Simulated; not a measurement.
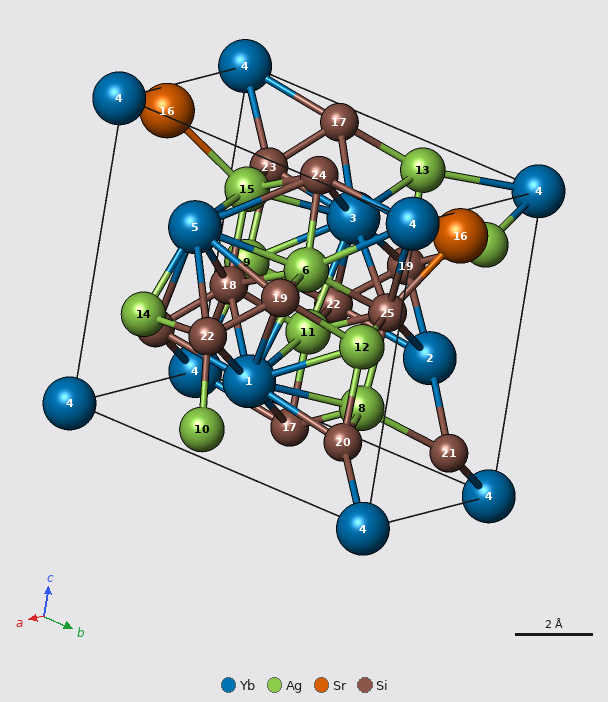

Figure 1. The structure as given in the input (ball-and-stick view of the cell of the calculation, seen slightly off an axis; atoms are numbered from 1 in the order of the input). An atom can appear more than once, as a periodic image.

**SrYb$_{5}$Ag$_{10}$Si$_{9}$: single-point calculation (part 1 of 2)**

SrYb$_{5}$Ag$_{10}$Si$_{9}$ (defect cell, 25 atoms in the cell), computed with DFT, PBEsol, plane waves, PAW, no spin polarisation.

Figures and captions count atoms from 1; the log counts them from 0 in places.

**Input**
```yaml
crystal:
  lattice:
    - [-2.0634941124, 6.1904823373, 5.2763159625]
    - [6.1904823373, 2.0634941124, -5.2763159625]
    - [-6.1904823373, -2.0634941124, -5.2763159625]
  atoms:
    - { symbol: Yb, position: [0.6002867129, 0.3968629939, 0.1906181512] }
    - { symbol: Yb, position: [0.2029866612, 0.8074354273, 0.3929357027] }
    - { symbol: Yb, position: [0.3740370904, 0.5567510405, 0.7689778519] }
    - { symbol: Yb, position: [0.0223309511, -0.0023062282, -0.0011181492] }
    - { symbol: Yb, position: [0.7956186818, 0.2190285259, 0.6435552751] }
    - { symbol: Ag, position: [0.7040732543, 0.5610457359, 0.6341827105] }
    - { symbol: Ag, position: [0.2476516116, 0.944157228, 0.8252720294] }
    - { symbol: Ag, position: [0.4817952463, 0.7241879136, 0.2242553084] }
    - { symbol: Ag, position: [0.1082305952, 0.138262002, 0.4246347972] }
    - { symbol: Ag, position: [0.9340332001, 0.399272653, 0.0690058193] }
    - { symbol: Ag, position: [0.3067380282, 0.4458374293, 0.3419771481] }
    - { symbol: Ag, position: [0.8778338011, 0.8444073431, 0.5166227338] }
    - { symbol: Ag, position: [0.1067088825, 0.6505858672, 0.934402641] }
    - { symbol: Ag, position: [0.7408887453, 0.0790901511, 0.2946317883] }
    - { symbol: Ag, position: [0.4925008937, 0.2487596145, 0.7477819353] }
    - { symbol: Sr, position: [0.628080685, 0.0051339768, 0.9201535681] }
    - { symbol: Si, position: [0.1909122099, 0.3923121009, -0.0054391461] }
    - { symbol: Si, position: [0.4142840184, 0.2106233752, 0.4095367309] }
    - { symbol: Si, position: [-0.0009487908, 0.6057950739, 0.5921266567] }
    - { symbol: Si, position: [0.7875256453, 0.7987036331, 0.175414306] }
    - { symbol: Si, position: [0.391391445, 0.9901341469, 0.1762720953] }
    - { symbol: Si, position: [0.0078738574, 0.3976283574, 0.3813806009] }
    - { symbol: Si, position: [0.1798525433, 0.1862806873, 0.7628886502] }
    - { symbol: Si, position: [0.7915533694, 0.586321082, 0.9639313041] }
    - { symbol: Si, position: [0.5909397409, 0.7982580296, 0.5795464819] }
basis:
  ecutwfc: 420
  xc_grid: 1
kpoints:
  mp_grid: { grid: [3, 3, 3], shift: [0.0, 0.0, 0.0] }
hamiltonian:
  xc: pbesol
scf:
  occupations: { method: gaussian, width: 0.05 }
  n_extra_bands: 2
output:
  forces: true
  eigenvalues: true
```

Machine: 8 threads of Arm Neoverse V2, 24 GiB of memory available, shared host.

Run as:
```bash
dft run input.yaml --threads 8 --pin off --max-ram 14336MiB --backend cpu --events-out ev --progress --plain --runs-dir out
```

**Output**
```
scf.n_extra_bands = 2 over 178 filled bands (N_el = 356.0): the run solves 180 bands
Engine: dft, aarch64-unknown-linux-gnu
Pseudopotentials: kind: paw
Pseudopotential: Yb, paw, valence charge 24, recommended cutoff 420 eV (normal), Yb.paw
Pseudopotential: Ag, paw, valence charge 19, recommended cutoff 420 eV (normal), Ag.paw
Pseudopotential: Sr, paw, valence charge 10, recommended cutoff 420 eV (normal), Sr.paw
Pseudopotential: Si, paw, valence charge 4, recommended cutoff 420 eV (normal), Si.paw
Functional definition: PBEsol
  exchange = pbesol_x
  correlation = pbesol_c
Crystal: 25 atoms, lattice volume = 449.332 Å³
Basis set: ecut = 420 eV, 8765 PW (Γ)
Bands: 180, of which v1, the nominal top of the filled ones, is band 178 counted from 1 (177 counted from 0)
Symmetry: 1 space group operations
Space group: P1 (ITA 1), of the structure as read, at distance tolerance 7.7e-5 Å
k-points: 14 of 27 (time reversal used)
Non-local potential: Yb, projectors of the file, l = 0: 3, l = 1: 2, l = 2: 2, l = 3: 3
Non-local potential: Ag, projectors of the file, l = 0: 3, l = 1: 2, l = 2: 2, l = 3: 1
Non-local potential: Sr, projectors of the file, l = 0: 3, l = 1: 2, l = 2: 2
Non-local potential: Si, projectors of the file, l = 0: 2, l = 1: 2, l = 2: 2
PAW form: soft (Blöchl's): semilocal exchange-correlation on the pseudo side does not see the compensation charge
PAW frozen core: Yb, regenerated for the run's functional, and the local potential with it (the file was generated under x = pbe(κ = 0.804, μ = 0.2195149727645171), c = pbe(β = 0.06672455060314922))
PAW frozen core: Ag, regenerated for the run's functional, and the local potential with it (the file was generated under x = pbe(κ = 0.804, μ = 0.2195149727645171), c = pbe(β = 0.06672455060314922))
PAW frozen core: Sr, regenerated for the run's functional, and the local potential with it (the file was generated under x = pbe(κ = 0.804, μ = 0.2195149727645171), c = pbe(β = 0.06672455060314922))
PAW frozen core: Si, regenerated for the run's functional, and the local potential with it (the file was generated under x = pbe(κ = 0.804, μ = 0.2195149727645171), c = pbe(β = 0.06672455060314922))
PAW one-centre angular grid: Yb, 590 points (default); XC on 64 Gauss nodes
PAW one-centre angular grid: Ag, 590 points (default); XC on 64 Gauss nodes
PAW one-centre angular grid: Sr, 110 points (default); XC on 64 Gauss nodes
PAW one-centre angular grid: Si, 110 points (default); XC on 64 Gauss nodes
Initial density: superposition of atomic densities (neutral atoms: chi_scale 0, normalization atom), corrected by the library's trained network
Initial wavefunctions: pseudopotential atomic-orbital guess
Functional: x = pbesol(κ = 0.804, μ = 0.12345679012345678), c = pbesol(β = 0.046)
SCF iter   1: F=—  HF=-152697.129154 eV  |F-HF|=—  |Δ(HF+E_count)|=         —  Δρ=1.15e-2  dr2=7.15e-1  ethr=1.77e-3  ⟨swp⟩=6.0  Hψ=12974  notcnv=0
preconditioner: auto → Kerker (q_TF=auto, 2.624 Å⁻¹)  [metal: Δε(μ)=0.030 eV  Ē_g=6.527 eV  σ=0.050 eV  W_gap=0.33  n_scr=144 (ndim 8)  ℏωp=28.5 eV  f_vac=0.000  D(μ)=11.16/eV (n_scr^D=62)]
SCF iter   2: F=—  HF=-152697.060178 eV  |F-HF|=—  |Δ(HF+E_count)|=   6.90e-2  Δρ=2.88e-3  dr2=7.38e-2  ethr=2.01e-4  ⟨swp⟩=2.9  Hψ=3368  notcnv=0
SCF iter   3: F=—  HF=-152697.044757 eV  |F-HF|=—  |Δ(HF+E_count)|=   1.54e-2  Δρ=1.54e-3  dr2=2.31e-2  ethr=2.07e-5  ⟨swp⟩=2.0  Hψ=5027  notcnv=0
SCF iter   4: F=—  HF=-152697.042067 eV  |F-HF|=—  |Δ(HF+E_count)|=   2.69e-3  Δρ=7.54e-4  dr2=2.73e-3  ethr=6.50e-6  ⟨swp⟩=2.1  Hψ=4116  notcnv=0
SCF iter   5: F=—  HF=-152697.041845 eV  |F-HF|=—  |Δ(HF+E_count)|=   2.22e-4  Δρ=3.00e-4  dr2=5.62e-4  ethr=7.66e-7  ⟨swp⟩=2.0  Hψ=4269  notcnv=0
SCF iter   6: F=—  HF=-152697.041655 eV  |F-HF|=—  |Δ(HF+E_count)|=   1.90e-4  Δρ=8.75e-5  dr2=4.93e-5  ethr=1.58e-7  ⟨swp⟩=2.0  Hψ=5005  notcnv=0
SCF iter   7: F=—  HF=-152697.042277 eV  |F-HF|=—  |Δ(HF+E_count)|=   6.22e-4  Δρ=3.40e-5  dr2=1.24e-5  ethr=1.38e-8  ⟨swp⟩=2.0  Hψ=4769  notcnv=0
SCF iter   8: F=—  HF=-152697.042274 eV  |F-HF|=—  |Δ(HF+E_count)|=   2.96e-6  Δρ=2.59e-5  dr2=3.73e-6  ethr=3.50e-9  ⟨swp⟩=2.0  Hψ=4975  notcnv=0
SCF iter   9: F=—  HF=-152697.042274 eV  |F-HF|=—  |Δ(HF+E_count)|=   5.73e-7  Δρ=8.24e-6  dr2=6.07e-7  ethr=1.05e-9  ⟨swp⟩=2.0  Hψ=4883  notcnv=0
SCF iter  10: F=—  HF=-152697.042274 eV  |F-HF|=—  |Δ(HF+E_count)|=   1.04e-7  Δρ=4.94e-6  dr2=1.49e-7  ethr=1.70e-10  ⟨swp⟩=2.0  Hψ=4832  notcnv=0
SCF iter  11: F=-152697.042274 eV  HF=-152697.042274 eV  |F-HF|=1.29e-8  |Δ(HF+E_count)|=   2.07e-8  Δρ=1.55e-6  dr2=1.73e-8  ethr=2.81e-11  ⟨swp⟩=5.5  Hψ=13181  notcnv=0
SCF 1 converged in 11 iterations: F = -152697.042274 eV  dr2 = 1.73e-8
  greatest PAW one-centre occupation: 1.001 electrons in one spin orbital (limit 2), on the Ag atom at site 9 (counted from 0), in its partial waves of l = 0
```

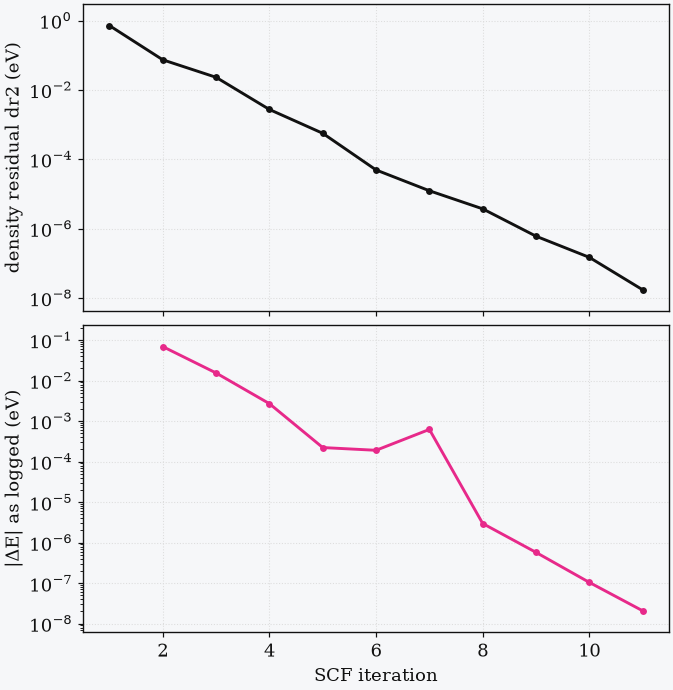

Figure 2. Convergence of the self-consistent field: density residual dr2 and size of the energy change against the SCF iteration. The residual falls at every step.

```
SCF converged after 11 iterations
Free energy (F): -152697.042274 eV
Harris-Foulkes:  -152697.042274 eV  (|F-HF|=1.29e-8)
Internal energy: -152697.025436 eV  (E = F + TS)
E sigma→0 (E₀):  -152697.033855 eV
Entropy (-TS):   -0.016838 eV (-0.674 meV/atom)
Fermi energy:    14.768680 eV
--- Per-component energies (eV) ---
  E_band       = -2239.879693
  E_kinetic    = 7710.367785
  E_local      = -58907.383367  (includes V_loc(G=0)·N_el)
  E_nonlocal   = 3973.213410
  E_hartree    = 26255.759051
  E_xc         = -3348.396403
  E_vxc        = -3990.484615  (∫ρ·V_xc dr)
  E_paw        = -81623.725417  (= ΣΔE_a)
  E_vpaw       = -3537.101358  (= ΣTr[D̂ρ^β])
  E_aug_tail   = 0.002951  (compensation charges beyond the density's cutoff)
  E_ewald      = -46766.155201
  E_core_change = 9.291754  (= ΣΔE_core)
  E_smearing   = -0.016838  (= −TS)
  E_closure    = -0.000000  (closes the sum)
  Σ components = -152697.042274   (vs F -152697.042274, Δ=0.00e0)
--- Forces (eV/Å), atoms counted from 1 ---
  atom   1  Yb     0.00363592     0.00010097    -0.00085299
  atom   2  Yb     0.00032728    -0.00622497     0.00146748
  atom   3  Yb     0.00571141     0.00930741    -0.00187772
  atom   4  Yb    -0.01499156     0.01732531     0.01233306
  atom   5  Yb     0.00454848    -0.00090149     0.00400143
  atom   6  Ag     0.00138262    -0.00003101     0.00061916
  atom   7  Ag     0.00661182    -0.00090099     0.00351618
  atom   8  Ag    -0.00107243     0.00395693    -0.00334244
  atom   9  Ag     0.01136263    -0.00884133    -0.00289643
  atom  10  Ag    -0.00466967    -0.00271432     0.00386987
  atom  11  Ag    -0.00108530     0.00022271     0.00044354
  atom  12  Ag    -0.00035941     0.00574611    -0.00226933
  atom  13  Ag    -0.00327692    -0.00091765     0.00359467
  atom  14  Ag    -0.01113207    -0.00531261     0.00627914
  atom  15  Ag     0.00304454    -0.00726485     0.00138327
  atom  16  Sr     0.01064062    -0.00708147     0.00674400
  atom  17  Si    -0.00610225     0.00257323     0.00672009
  atom  18  Si     0.00125625    -0.00908435    -0.01308623
  atom  19  Si     0.00056516     0.00205701    -0.00070865
  atom  20  Si    -0.01252424     0.00402776    -0.00416525
  atom  21  Si     0.00336499     0.00643727     0.00001121
  atom  22  Si    -0.01381380     0.00423410    -0.01655713
  atom  23  Si     0.00614885     0.00110452    -0.01047658
  atom  24  Si     0.00495983    -0.00700150     0.01361547
  atom  25  Si     0.00519637    -0.00043569    -0.00857344
  max |Σ_I F_I| component: 3.81e-4 eV/Å
--- Band table (eV; the first three rows and the last of 14) ---
```

The run behind this (25 atoms in its input) took 31 s of wall time on 8 threads of Arm Neoverse V2. The machine was shared with other jobs. The program was a development build.
